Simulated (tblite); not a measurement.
**Si$_{2}$P$_{2}$H$_{7}$Cl: energy and gradient calculation**

- system: Si$_{2}$P$_{2}$H$_{7}$Cl, SMILES P[SiH2]P[SiH2]Cl
- method: GFN1-xTB, R-SCC (tblite 0.8.0)

The geometry comes from this level: GFN2-xTB.

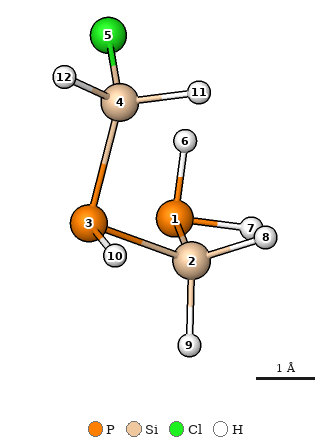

Figure 1. The input geometry (ball-and-stick view, seen at an oblique angle; atoms are numbered from 1 in the order of the input). Bond lengths as drawn: Cl–Si 2.01 Å, H–P 1.38 Å, H–Si 1.46 to 1.47 Å and P–Si 2.23 to 2.25 Å.

### The input (run.py)
```python
import json
import numpy as np
from tblite.interface import Calculator

symbols = ["P", "Si", "P", "Si", "Cl", "H", "H", "H", "H", "H", "H", "H"]
numbers = np.array([15, 14, 15, 14, 17, 1, 1, 1, 1, 1, 1, 1])
positions = np.array([
    [-1.693420, -0.415540, 1.899680],
    [0.024850, -1.260340, 0.736970],
    [1.543450, 0.370270, 0.458440],
    [0.776010, 1.454200, -1.338650],
    [-0.838860, 2.515400, -0.770880],
    [-2.168630, 0.400570, 0.889470],
    [-2.561300, -1.441040, 1.572550],
    [-0.352180, -1.902340, -0.535240],
    [0.668380, -2.278040, 1.574050],
    [2.424240, -0.413610, -0.256740],
    [0.359990, 0.593070, -2.448100],
    [1.817460, 2.377420, -1.781540],
]) / 0.529177210903  # angstrom to bohr

calculator = Calculator("GFN1-xTB", numbers, positions, charge=0, uhf=0)
calculator.set("verbosity", 0)
res = calculator.singlepoint()

print(f"total energy: {res.get('energy') * 27.211386:.8f} eV")
eps = np.atleast_2d(res.get("orbital-energies")) * 27.211386
occ = np.atleast_2d(res.get("orbital-occupations"))
filled = occ.sum(axis=0) if eps.shape[0] == 1 else occ[0]
homo = np.nonzero(filled > 0.5)[0].max()
print(f"HOMO {eps[0, homo]:.4f} eV")
if homo + 1 < eps.shape[1]:
    print(f"LUMO {eps[0, homo + 1]:.4f} eV, gap {eps[0, homo + 1] - eps[0, homo]:.4f} eV")
mu = res.get("dipole") * 2.541746
print(f"dipole: {np.linalg.norm(mu):.4f} D, components " + " ".join(f"{c:.4f}" for c in mu))
q = res.get("charges")
g = res.get("gradient")
print("atom     charge      dE/dx        dE/dy        dE/dz   (Eh/bohr)")
for i, s in enumerate(symbols):
    print(f"{s:<2}{i + 1:<3} {q[i]:9.4f} {g[i, 0]:12.7f} {g[i, 1]:12.7f} {g[i, 2]:12.7f}")
print(f"gradient norm {np.linalg.norm(g):.6f} Eh/bohr")
out = {k: np.asarray(res.get(k)).tolist() for k in ("energy", "gradient", "charges", "dipole", "orbital-energies", "orbital-occupations")}
out.update(symbols=symbols, positions=(positions * 0.529177210903).tolist())
json.dump(out, open("results.json", "w"))
```

Run as:
```bash
python run.py
```

### Log
```
total energy: -465.71115556 eV
HOMO -10.6704 eV
LUMO -5.6675 eV, gap 5.0029 eV
dipole: 2.2897 D, components 0.2754 -1.2533 -1.8964
atom     charge      dE/dx        dE/dy        dE/dz   (Eh/bohr)
P 1     -0.0772   -0.0095911    0.0035540   -0.0010011
Si2      0.1672    0.0013916   -0.0107932   -0.0008613
P 3     -0.0922    0.0092172   -0.0009482    0.0005406
Si4      0.2541   -0.0000658    0.0053064   -0.0074719
Cl5     -0.0924    0.0002936   -0.0028354    0.0021931
H 6      0.0409    0.0017183   -0.0030498    0.0034906
H 7      0.0404    0.0050487    0.0038418   -0.0003685
H 8     -0.0753   -0.0013314    0.0029535   -0.0049319
H 9     -0.0752    0.0014019    0.0003091    0.0034077
H 10     0.0519   -0.0085963    0.0046958    0.0026801
H 11    -0.0711   -0.0022373   -0.0049756    0.0006269
H 12    -0.0710    0.0027508    0.0019416    0.0016956
gradient norm 0.025859 Eh/bohr
```

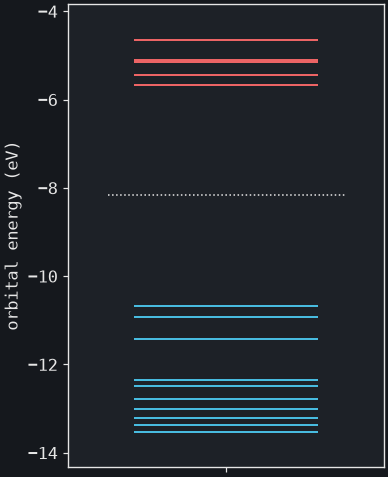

Figure 2. Orbital energies near the frontier; the dotted line parts filled from empty levels, and levels within 0.02 eV of each other stand side by side. Highest filled −10.67 eV, lowest empty −5.67 eV, 5.00 eV apart.

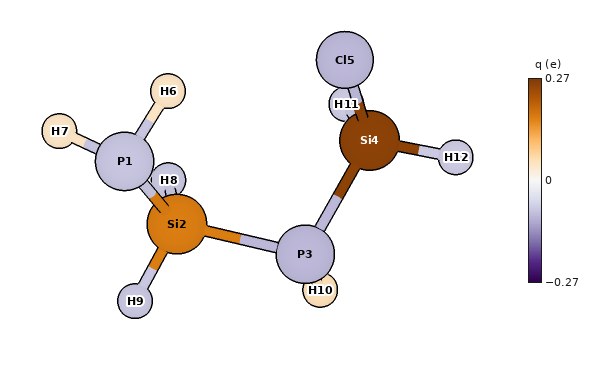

Figure 3. Mulliken charges, as the colour of each atom (ball-and-stick view, seen at a tilt; atoms are numbered from 1 in the order of the input). By element: P −0.09 to −0.08, Si +0.17 to +0.25, Cl −0.09 and H −0.08 to +0.05 e.

### Results in brief

```tsv
quantity	value
outcome	converged
total energy	−17.114569 hartree
basis functions	59
largest force	0.561 eV/Å
HOMO	−10.67 eV
LUMO	−5.67 eV
dipole moment	2.29 D
hardware	1 thread of Intel Xeon (Sapphire Rapids), 64 GiB of memory available, shared host
peak memory	0.064 GiB
```

The tblite run behind this (12 atoms in its input) took 0.14 s of wall time on one thread of Intel Xeon Platinum 8488C (Sapphire Rapids). The machine was shared with other jobs, which can slow a run.
